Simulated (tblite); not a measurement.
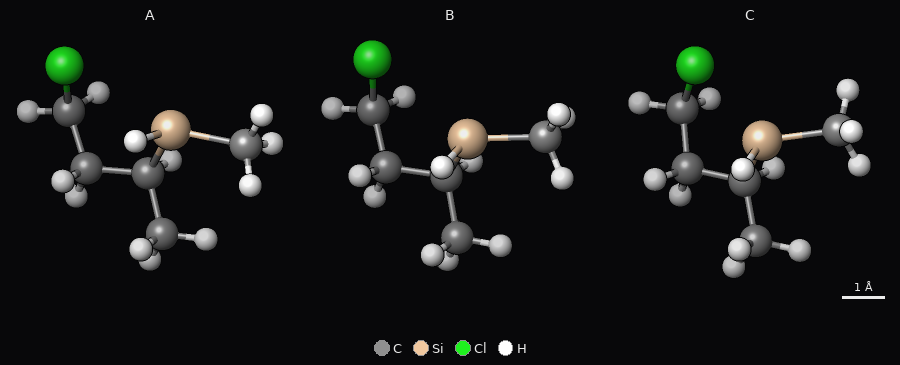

3 geometries from one relaxation of C$_{5}$H$_{12}$ClSi (multiplicity 2), in shuffled order. A ball-and-stick model, seen at a tilt.

These are results of tblite 0.8.0, GFN2-xTB geometry optimisation, gas phase, not measurements. 

**Order the frames from highest to lowest energy.**

C, B, A. They are steps 0, 104, 159, at +1.021 eV, +0.031 eV relative to the last. After 159 geometry steps the energy has fallen by 1.021 eV. The largest move after the best rigid fit is that of an H atom, 1.44 Å. By element the largest moves are H 1.44 Å, Cl 0.74 Å, C 0.43 Å, Si 0.35 Å. Near-neighbour distances that change, for instance: Cl–Si 2.623 → 3.133 Å, C–Si 1.829 → 1.920 Å, C–H 1.143 → 1.088 Å, C–C 1.490 → 1.528 Å. Bond angles that change, for instance: C–C–H 104.3° → 110.7°, H–C–H 114.0° → 107.8°, Cl–C–H 112.4° → 106.7°. Among other motions, groups turn about C–Si by about 45°, C–Si by about 30°.

The GFN2-xTB geometry optimisation behind this (19 atoms in its input) took 2.1 s on one thread of Arm Neoverse N1, with a peak memory of 0.18 GiB. The host was shared with other jobs.
